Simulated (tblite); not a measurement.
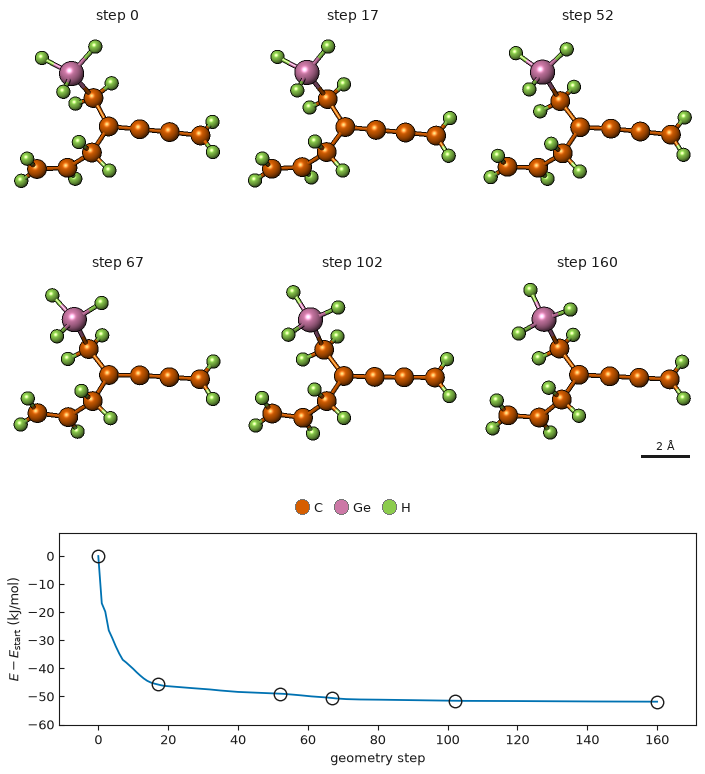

Frames of a relaxation of C$_{8}$H$_{12}$Ge, marked on the history of the run. Style: ball-and-stick. Shown face on.

Method: GFN2-xTB geometry optimisation, gas phase in tblite. 

What happens along the run?

Answer. The largest move after the best rigid fit is that of an H atom, 1.01 Å. Largest moves by element: H 1.01 Å, C 0.23 Å, Ge 0.12 Å. Among the contacts that change: Ge–H 1.579 → 1.495 Å, C–Ge 1.929 → 1.986 Å, C–H 1.133 → 1.093 Å, Ge–H 1.538 → 1.498 Å. Among the angles between lasting bonds that change: C–C–C 124.4° → 116.5°, C–Ge–H 106.0° → 111.2°, H–C–H 122.1° → 117.0°. Among other motions, groups turn about C–Ge by about 50°. Over 160 geometry steps the energy falls by 51.8 kJ/mol. Cost: 1.1 s on 1 thread of Arm Neoverse V2 (shared host). From step 0 to 17: an H atom moves most (0.31 Å), energy −45.7 kJ/mol. From step 17 to 52: an H atom moves most (0.31 Å), energy −3.27 kJ/mol. From step 52 to 67: an H atom moves most (0.38 Å), energy −1.55 kJ/mol. From step 67 to 102: an H atom moves most (0.29 Å), energy −0.98 kJ/mol. From step 102 to 160: an H atom moves most (0.23 Å), energy −0.32 kJ/mol.

| step | E − E(0), kJ/mol |
| --- | --- |
| 0 | 0.00 |
| 1 | -16.82 |
| 2 | -19.79 |
| 3 | -26.46 |
| 4 | -29.18 |
| 5 | -32.12 |
| 6 | -34.72 |
| 7 | -36.92 |
| 8 | -37.91 |
| 9 | -39.04 |
| 10 | -40.16 |
| 18 | -46.01 |
| 26 | -46.94 |
| 34 | -47.76 |
| 42 | -48.48 |
| 49 | -48.84 |
| 57 | -49.47 |
| 65 | -50.32 |
| 73 | -51.01 |
| 81 | -51.15 |
| 89 | -51.29 |
| 97 | -51.42 |
| 105 | -51.56 |
| 113 | -51.60 |
| 121 | -51.63 |
| 128 | -51.65 |
| 136 | -51.74 |
| 144 | -51.78 |
| 152 | -51.81 |
| 160 | -51.84 |
